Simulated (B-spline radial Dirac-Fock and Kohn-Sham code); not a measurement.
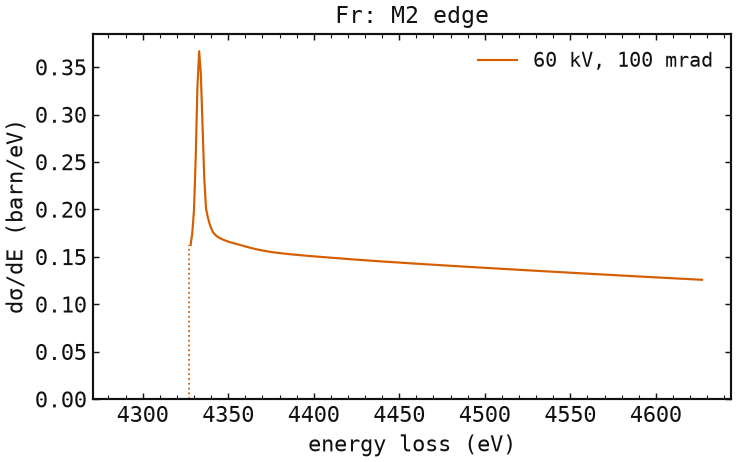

Figure. Energy-differential cross section of an inner-shell edge in electron energy loss, for the beam voltage and collection angle in the key. System: neutral Fr, M2 (3p1/2) edge at 4327.0 eV. Level of theory: the first Born approximation on oscillator strengths in a Dirac–Hartree–Slater potential with a Latter tail, continuum alone (no white lines or fine structure); calculated with a radial B-spline solver.

The spectrum shows a delayed maximum about 6.0 eV above the edge: 0.16 b/eV just above threshold, 0.37 b/eV at most and 0.13 b/eV 300 eV higher, for 60 kV, 100 mrad. Integrated over the first 100 eV that is 16.6 b.
